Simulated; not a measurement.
## Moving the knobs of a GW run on YAs (honeycomb monolayer)

Aim: change settings of a G0W0 run on YAs (honeycomb monolayer) and see what moves.

Calculated with an electronic-structure code; G0W0 on PBE, plane waves, PAW.

In doubt: GW ran without a cut-off Coulomb interaction for the vacuum (step 4), so the values of those runs are not to be relied on.

**1. The structure**

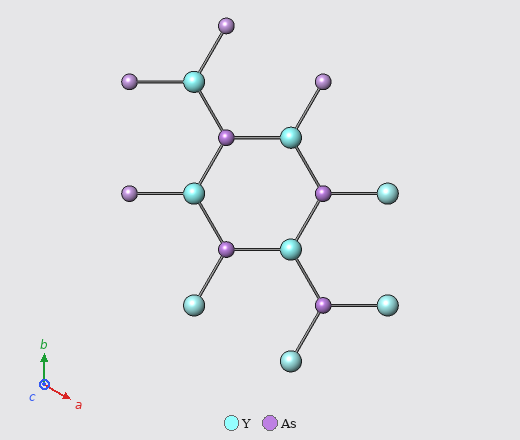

The starting structure, seen from above (yttrium teal, arsenic purple). 2×2×1 cells are drawn. Some periodic images of atoms are drawn too.

The cell holds 2 atoms: 1 Y and 1 As. Its edges and angles: a = 4.699 Å, b = 4.699 Å, c = 23.200 Å, α = 90.0°, β = 90.0°, γ = 120.0°. Vacuum lies along c.

The structure was relaxed with PBE. The runs that relaxed it are not among those shown. The default PAW set here is soft_2. Its files were made with PBE. The Coulomb interaction is cut off across the vacuum.

**2. The base run: 3×3×1 mesh, 274 empty bands, screening to 42 eV**

Now the one-shot GW correction: screening in the RPA, then the self-energy of the levels asked for.

Contents of input.yaml:

```yaml
crystal:
  lattice:
    - [4.6985374882, 0.0, 0.0]
    - [-2.3492687441, 4.0690528254, 0.0]
    - [0.0, 0.0, 23.2]
  atoms:
    - { symbol: "Y", position: [0.3333333333, 0.6666666667, 0.4999703186] }
    - { symbol: As, position: [0.6666666667, 0.3333333333, 0.5000296814] }
  periodic: [true, true, false]
kpoints:
  mp_grid: { grid: [3, 3, 1] }
hamiltonian:
  xc: pbe
scf:
  occupations: { method: fixed }
gw:
  n_empty_bands: 274
  ecut_chi: 42.0
  qp_bands: [v2, c2]
  qp_kpoints: band_edges
  screening: { model: contour_deformation }
```

On the command line:

```sh
$ dft run input.yaml --threads 8 --pin off --max-ram 13824MiB --backend cpu --events-out ev --progress --plain --runs-dir out
```

Numbers of over 12 decimals in the logs are rounded to 6 here.

The log of the run:

```text
Engine: dft, aarch64-unknown-linux-gnu
Pseudopotentials: kind: paw
Pseudopotential: Y, paw, valence charge 11, recommended cutoff 420 eV (normal), Y.paw
Pseudopotential: As, paw, valence charge 15, recommended cutoff 420 eV (normal), As.paw
Functional definition: PBE
  parameter kappa = 0.804
  parameter beta = 0.066725
  exchange = pbe_x(kappa = kappa, mu = beta*pi^2/3)
  correlation = pbe_c(beta = beta)
Crystal: 2 atoms, lattice volume = 443.551 Å³
Basis set: ecut = 420 eV, 8675 PW (Γ)
Bands: 17, of which v1, the nominal top of the filled ones, is band 13 counted from 1 (12 counted from 0)
Symmetry: 6 space group operations
Space group: P3m1 (ITA 156), of the structure as read, at distance tolerance 7.6e-5 Å
k-points: 3 of 9 (time reversal used)
Non-local potential: Y, projectors of the file, l = 0: 3, l = 1: 2, l = 2: 2, l = 3: 1
Non-local potential: As, projectors of the file, l = 0: 2, l = 1: 2, l = 2: 3, l = 3: 1
PAW form: soft (Blöchl's): semilocal exchange-correlation on the pseudo side does not see the compensation charge
PAW one-centre angular grid: Y, 590 points (default); XC on 64 Gauss nodes
PAW one-centre angular grid: As, 590 points (default); XC on 64 Gauss nodes
Initial density: superposition of atomic densities (neutral atoms: chi_scale 0, normalization atom), corrected by the library's trained network
Initial wavefunctions: pseudopotential atomic-orbital guess
Functional: x = pbe(κ = 0.804, μ = 0.219515), c = pbe(β = 0.066725)
SCF iter   1: F=—  HF=-8705.593686 eV  |F-HF|=—  |Δ(HF+E_count)|=         —  Δρ=1.03e-3  dr2=5.47e-3  ethr=1.77e-3  ⟨swp⟩=5.7  Hψ=256  notcnv=0  defer=6
preconditioner: auto → Resta (q_TF=auto, 1.700 Å⁻¹)  ε∞=1.8  [insulator: Δε(μ)=1.932 eV  Ē_g=5.550 eV  n_scr=42 (ndim 8)  ℏωp=5.0 eV  f_vac=0.786  ε∞_Penn≈1.8  vacuum switching on, ρ_ref=2.2e-3 e/Å³]
SCF iter   2: F=—  HF=-8705.593118 eV  |F-HF|=—  |Δ(HF+E_count)|=   5.68e-4  Δρ=4.54e-4  dr2=1.07e-3  ethr=2.10e-5  ⟨swp⟩=4.0  Hψ=124  notcnv=0  defer=5
SCF iter   3: F=—  HF=-8705.593621 eV  |F-HF|=—  |Δ(HF+E_count)|=   5.03e-4  Δρ=6.37e-5  dr2=1.84e-5  ethr=4.10e-6  ⟨swp⟩=3.0  Hψ=94  notcnv=0  defer=5
SCF iter   4: F=—  HF=-8705.593650 eV  |F-HF|=—  |Δ(HF+E_count)|=   2.87e-5  Δρ=1.64e-5  dr2=2.67e-6  ethr=7.09e-8  ⟨swp⟩=3.0  Hψ=77  notcnv=0  defer=5
SCF iter   5: F=—  HF=-8705.593652 eV  |F-HF|=—  |Δ(HF+E_count)|=   2.11e-6  Δρ=8.76e-6  dr2=8.65e-7  ethr=1.03e-8  ⟨swp⟩=3.7  Hψ=100  notcnv=0  defer=5
SCF iter   6: F=-8705.593652 eV  HF=-8705.593652 eV  |F-HF|=6.47e-8  |Δ(HF+E_count)|=   2.15e-7  Δρ=1.96e-6  dr2=1.81e-8  ethr=3.85e-10  ⟨swp⟩=9.0  Hψ=262  notcnv=0
SCF 1 converged in 6 iterations: F = -8705.593652 eV  dr2 = 1.81e-8
[...]
NSCF: frozen V_eff on 3 k-points
G₀W₀ screening: q 1/3
[... further progress lines ...]
NSCF: frozen V_eff on 1 k-points
SCF converged after 6 iterations
Free energy (F): -8705.593652 eV
Harris-Foulkes:  -8705.593652 eV  (|F-HF|=6.47e-8)
Internal energy: -8705.593652 eV  (E = F + TS)
E sigma→0 (E₀):  -8705.593652 eV
Fermi energy:    -4.737212 eV
--- Per-component energies (eV) ---
  E_band       = -689.558541
  E_kinetic    = 407.316191
  E_local      = -19308.499676  (includes V_loc(G=0)·N_el)
  E_nonlocal   = -621.001402
  E_hartree    = 9465.525724
  E_xc         = -251.947456
  E_vxc        = -277.380601  (∫ρ·V_xc dr)
  E_paw        = -4660.461349  (= ΣΔE_a)
  E_vpaw       = 178.951919  (= ΣTr[D̂ρ^β])
  E_aug_tail   = 0.000011  (compensation charges beyond the density's cutoff)
  E_ewald      = 6263.474304
  E_smearing   = -0.000000  (= −TS)
  E_closure    = -0.000000  (closes the sum)
  Σ components = -8705.593652   (vs F -8705.593652, Δ=0.00e0)
--- Band table (eV) ---
  k-point 0: bands = [... 9 lower, -13.3585, -5.5276, -5.5276, -4.7372, -2.8243, -1.5033, -1.5033, -0.5887]
  k-point 1: bands = [... 9 lower, -13.0054, -6.0000, -4.8491, -4.8256, -2.2473, -1.7314, -1.1645, -1.1484]
  k-point 2: bands = [... 9 lower, -12.8205, -5.7165, -4.8670, -4.8406, -2.4643, -2.4011, -1.9556, -0.2609]
--- G₀W₀: contour deformation, 6 samples at zero and on the imaginary axis and 1 off it, 9 q-points, 274 empty bands' worth ---
  eigenvalues of the whole cell's RPA ε∞ on this k-mesh (on a slab, of 1 + 4πα/V) = 1.1424, 1.9569, 1.9569; static W/v taken at q = 0 is 0.670613
  gw.qp_kpoints: band_edges: 3 of 3 stored k-points solved, in 1 pass; an edge of the gap read off the rows below is read off those points alone
    ik  band        ε_KS         Σx   Σc(E_QP)       V_xc       Z   E_QP_lin       E_QP  E_QP is
     0    12     -5.5276   -15.8060     1.8441   -13.3796  0.6999    -6.1264    -6.1099  root
     0    13     -4.7372   -12.1395     1.3500    -9.8917  0.7366    -5.6654    -5.6351  root
     0    14     -2.8243    -3.7743    -3.2027    -7.6319  0.7607    -2.1535    -2.1695  root
     0    15     -1.5033    -7.8074    -4.6307   -13.5671  0.6926    -0.2901    -0.3742  root
     1    12     -4.8491   -12.8273     1.2002   -10.8445  0.7246    -5.6549    -5.6316  root
     1    13     -4.8256   -15.8946     1.5652   -13.7490  0.7229    -5.4178    -5.4060  root
     1    14     -2.2473    -4.8299    -3.9271    -9.6052  0.7272    -1.3623    -1.3991  root
     1    15     -1.7314    -7.5846    -4.3697   -13.0694  0.7037    -0.5417    -0.6164  root
     2    12     -4.8670   -14.4527     1.6935   -11.9278  0.7335    -5.7242    -5.6983  root
     2    13     -4.8406   -13.2245     1.1683   -11.3172  0.7208    -5.6001    -5.5795  root
     2    14     -2.4643    -8.7910    -3.3142   -13.2353  0.7364    -1.2876    -1.3342  root
     2    15     -2.4011    -6.5930    -3.6665   -11.2512  0.7317    -1.3693    -1.4093  root
```

Run time: 21 s. Hardware: 8 threads of Arm Neoverse V1, shared host; peak memory 2.3 GiB.

This step gave:

```
bands summed                                 : 287
plane waves in the screening matrix          : 295
q-points in the mesh                         : 9
G0W0 gap on the mesh                         : 3.237 eV
k of the valence top                         : 0, 0.3333, 0
k of the conduction bottom                   : 0, 0, 0
starting gap on the mesh                     : 1.913 eV
Z at the valence top                         : 0.7229
Z at the conduction bottom                   : 0.7607
least direct G0W0 gap on the computed points : 3.466 eV
```

The gap on the mesh goes from 1.91 eV to 3.24 eV, a correction of +1.32 eV, though a band edge has moved to another state.

**3. Variant: taller cell**

The cell differs from the one that the last finished run ended in (c 23.200 → 35.200 Å).

Contents of input.yaml:

```yaml
crystal:
  lattice:
    - [4.6985374882, 0.0, 0.0]
    - [-2.3492687441, 4.0690528254, 0.0]
    - [0.0, 0.0, 35.2]
  atoms:
    - { symbol: "Y", position: [0.3333333333, 0.6666666667, 0.4999804372] }
    - { symbol: As, position: [0.6666666667, 0.3333333333, 0.5000195628] }
  periodic: [true, true, false]
kpoints:
  mp_grid: { grid: [3, 3, 1] }
hamiltonian:
  xc: pbe
scf:
  occupations: { method: fixed }
gw:
  n_empty_bands: 415
  ecut_chi: 42.0
  qp_bands: [v2, c2]
  qp_kpoints: band_edges
  screening: { model: contour_deformation }
```

The log of the run:

```text
[...]
Crystal: 2 atoms, lattice volume = 672.975 Å³
Basis set: ecut = 420 eV, 13119 PW (Γ)
Bands: 17, of which v1, the nominal top of the filled ones, is band 13 counted from 1 (12 counted from 0)
Symmetry: 6 space group operations
[...]
k-points: 3 of 9 (time reversal used)
[...]
SCF iter   1: F=—  HF=-8705.593385 eV  |F-HF|=—  |Δ(HF+E_count)|=         —  Δρ=8.30e-4  dr2=5.34e-3  ethr=1.77e-3  ⟨swp⟩=5.3  Hψ=249  notcnv=0  defer=5
[...]
SCF iter   6: F=-8705.593643 eV  HF=-8705.593643 eV  |F-HF|=7.76e-8  |Δ(HF+E_count)|=   3.99e-7  Δρ=2.21e-6  dr2=4.52e-8  ethr=3.85e-10  ⟨swp⟩=13.0  Hψ=248  notcnv=0
SCF 1 converged in 6 iterations: F = -8705.593643 eV  dr2 = 4.52e-8
[...]
NSCF: frozen V_eff on 3 k-points
WARN: eigensolver did not converge (k=0): 2 band(s) unlocked after 6 eigensolves, warm-restarted (20 sweeps on the last) at ethr=4.89e-12 eV (storage-precision floor; scheduled 1.00e-12 eV) (lowest unlocked band 431, counted from 0; max residual 8.47e-3 eV among the unlocked bands, 8.47e-3 eV over every band; other slots of this pass that fall short are told together in one closing line; warning suppressed until the next SCF loop or pass starts)
G₀W₀ screening: q 1/3
[... further progress lines ...]
[...]
SCF converged after 6 iterations
Free energy (F): -8705.593643 eV
[...]
Internal energy: -8705.593643 eV  (E = F + TS)
E sigma→0 (E₀):  -8705.593643 eV
Fermi energy:    -4.737214 eV
[...]
--- Band table (eV) ---
  k-point 0: bands = [... 9 lower, -13.3585, -5.5276, -5.5276, -4.7372, -2.8243, -1.5032, -1.5032, -0.5889]
  k-point 1: bands = [... 9 lower, -13.0055, -6.0000, -4.8491, -4.8256, -2.2472, -1.7314, -1.1645, -1.1483]
  k-point 2: bands = [... 9 lower, -12.8205, -5.7166, -4.8670, -4.8406, -2.4643, -2.4010, -1.9556, -0.2609]
[...]
band pass: the eigensolver left bands unlocked in 1 slot; of largest residual, k=0: 1 band unlocked, the lowest band 432 (counted from 1), max residual 1.71e-3 eV over all its bands; `*` marks the rows of those k-points, and any row can be off: every row's sums read bands of every k-point
[...]
0    12     -5.5276   -15.8060     1.8463   -13.3796  0.7001    -6.1240    -6.1077  root *
     0    13     -4.7372   -12.1396     1.3493    -9.8917  0.7367    -5.6662    -5.6358  root *
     0    14     -2.8243    -3.7744    -3.2076    -7.6321  0.7607    -2.1584    -2.1742  root *
     0    15     -1.5032    -7.8073    -4.6323   -13.5671  0.6928    -0.2920    -0.3758  root *
     1    12     -4.8491   -12.8273     1.1995   -10.8446  0.7247    -5.6557    -5.6324  root
     1    13     -4.8256   -15.8947     1.5677   -13.7490  0.7232    -5.4153    -5.4036  root
     1    14     -2.2472    -4.8300    -3.9318    -9.6054  0.7272    -1.3674    -1.4037  root
     1    15     -1.7314    -7.5846    -4.3714   -13.0693  0.7039    -0.5437    -0.6181  root
     2    12     -4.8670   -14.4527     1.6953   -11.9278  0.7336    -5.7223    -5.6965  root
     2    13     -4.8406   -13.2245     1.1678   -11.3172  0.7210    -5.6007    -5.5801  root
     2    14     -2.4643    -8.7910    -3.3129   -13.2352  0.7366    -1.2862    -1.3330  root
     2    15     -2.4010    -6.5930    -3.6688   -11.2512  0.7318    -1.3719    -1.4117  root
```

The job ended after 52 s (8 threads; peak memory 4.7 GiB).

The G0W0 gap on the mesh is 3.229 eV.

Against the base:

```csv
setting,base,variant
empty bands,274,415
cell height (Å),23.2,35.2
```

```csv
quantity,variant,base
starting gap on the mesh,1.913,1.913
G0W0 gap on the mesh,3.229,3.237
least direct G0W0 gap on the computed points,3.462,3.466
Z at the valence top,0.723,0.723
Z at the conduction bottom,0.761,0.761
```

**4. Variant: repeated sheets, Coulomb interaction not cut**

The cell differs from the one that the last finished run ended in (c 35.200 → 16.000 Å).

Contents of input.yaml:

```yaml
crystal:
  lattice:
    - [4.6985374882, 0.0, 0.0]
    - [-2.3492687441, 4.0690528254, 0.0]
    - [0.0, 0.0, 16.0]
  atoms:
    - { symbol: "Y", position: [0.3333333333, 0.6666666667, 0.4999569619] }
    - { symbol: As, position: [0.6666666667, 0.3333333333, 0.5000430381] }
  periodic: [true, true, true]
kpoints:
  mp_grid: { grid: [3, 3, 1] }
hamiltonian:
  xc: pbe
scf:
  occupations: { method: fixed }
gw:
  n_empty_bands: 189
  ecut_chi: 42.0
  qp_bands: [v2, c2]
  qp_kpoints: band_edges
  screening: { model: contour_deformation }
```

The log of the run:

```text
[...]
Crystal: 2 atoms, lattice volume = 305.898 Å³
Basis set: ecut = 420 eV, 5951 PW (Γ)
Bands: 17, of which v1, the nominal top of the filled ones, is band 13 counted from 1 (12 counted from 0)
Symmetry: 6 space group operations
[...]
k-points: 3 of 9 (time reversal used)
[...]
SCF iter   1: F=—  HF=-8705.592616 eV  |F-HF|=—  |Δ(HF+E_count)|=         —  Δρ=1.27e-3  dr2=5.83e-3  ethr=1.77e-3  ⟨swp⟩=4.7  Hψ=219  notcnv=0  defer=5
[...]
SCF iter   6: F=-8705.593660 eV  HF=-8705.593660 eV  |F-HF|=4.88e-8  |Δ(HF+E_count)|=   2.23e-7  Δρ=3.59e-6  dr2=3.33e-8  ethr=3.85e-10  ⟨swp⟩=6.7  Hψ=215  notcnv=0
SCF 1 converged in 6 iterations: F = -8705.593660 eV  dr2 = 3.33e-8
[...]
G₀W₀ screening: q 1/3
[... further progress lines ...]
[...]
SCF converged after 6 iterations
Free energy (F): -8705.593660 eV
[...]
Internal energy: -8705.593660 eV  (E = F + TS)
E sigma→0 (E₀):  -8705.593660 eV
Fermi energy:    -2.380905 eV
[...]
--- Band table (eV) ---
  k-point 0: bands = [... 9 lower, -11.0021, -3.1712, -3.1712, -2.3809, -0.4684, 0.8530, 0.8530, 1.7655]
  k-point 1: bands = [... 9 lower, -10.6491, -3.6437, -2.4928, -2.4692, 0.1089, 0.6249, 1.1918, 1.2082]
  k-point 2: bands = [... 9 lower, -10.4641, -3.3602, -2.5107, -2.4843, -0.1080, -0.0448, 0.4006, 2.0954]
[...]
bands read: the sum over 202 bands ends inside a degenerate multiplet in 1 slot, whose members it reads at an even weight; the widest, k=0: bands 202 to 203 (counted from 1) at 1/2 each
[...]
0    12     -3.1712   -15.8275     1.9368   -13.3796  0.6954    -3.6948    -3.6824  root
     0    13     -2.3809   -12.2396     1.4801    -9.8917  0.7311    -3.2774    -3.2487  root
     0    14     -0.4684    -3.7085    -3.2925    -7.6281  0.7546     0.1736     0.1587  root
     0    15      0.8530    -7.7985    -4.6802   -13.5671  0.6880     2.0189     1.9415  root
     1    12     -2.4928   -12.8981     1.3180   -10.8445  0.7193    -3.2490    -3.2284  root
     1    13     -2.4692   -15.9173     1.6626   -13.7490  0.7182    -2.9839    -2.9749  root
     1    14      0.1089    -4.8017    -3.9959    -9.6036  0.7217     0.9480     0.9148  root
     1    15      0.6249    -7.5730    -4.4223   -13.0693  0.6990     1.7671     1.6989  root
     2    12     -2.5107   -14.4884     1.7961   -11.9277  0.7285    -3.2970    -3.2752  root
     2    13     -2.4843   -13.2850     1.2819   -11.3172  0.7157    -3.1880    -3.1703  root
     2    14     -0.1080    -8.7920    -3.3661   -13.2353  0.7316     1.0116     0.9692  root
     2    15     -0.0448    -6.5712    -3.7312   -11.2512  0.7264     0.9409     0.9040  root
```

It took 7 s on 8 threads; peak memory 1.2 GiB.

Against the base:

```csv
setting,base,variant
empty bands,274,189
cell height (Å),23.2,16.0
Coulomb cut-off,across the vacuum,none
```

```csv
quantity,variant,base
starting gap on the mesh,1.913,1.913
G0W0 gap on the mesh,3.134,3.237
least direct G0W0 gap on the computed points,3.407,3.466
Z at the valence top,0.718,0.723
Z at the conduction bottom,0.755,0.761
```

**5. Summary of results**

```json
{
  "base": "3.24 eV, 21 s",
  "taller cell": "3.23 eV, 52 s",
  "repeated sheets, Coulomb interaction not cut": "3.13 eV, 7 s"
}
```

What this shows: Taller cell: the gap moves by −0.01 eV and the time by a factor of 2.5. The variant differs from the base in empty bands and cell height together, so the change can't be laid to one of them. Repeated sheets, Coulomb interaction not cut: the gap moves by −0.10 eV and the time by a factor of 0.34; such settings are too crude to quote. The variant differs from the base in empty bands, cell height and Coulomb cut-off together, so the change can't be laid to one of them. All runs here use a coarse mesh and modest cutoffs; they test settings and are not final values. The mesh in the plane is coarse for a sheet; gap and any exciton binding can still move on denser ones. The many-body steps are scalar-relativistic: spin-orbit coupling is not in them.

[Paths, hosts, dates, memory and timing lines, banners, echoed tables and standing remarks are left out of the program output.]

[Logs are printed without paths, hosts, clocks, repeated set-up lines and the standing remarks that a program may print on its own settings, such as how far it seeks lower states.]

[Runs of the session that timed out or met a known fault of the program may be left out.]

[Cells called generated may have been cut or substituted from an entry of the Crystallography Open Database or the Materials Project.]

[Hosts, paths, dates, database ids (printed as entryN), source tags and the programs' standing remarks are cut or masked in the printed files.]
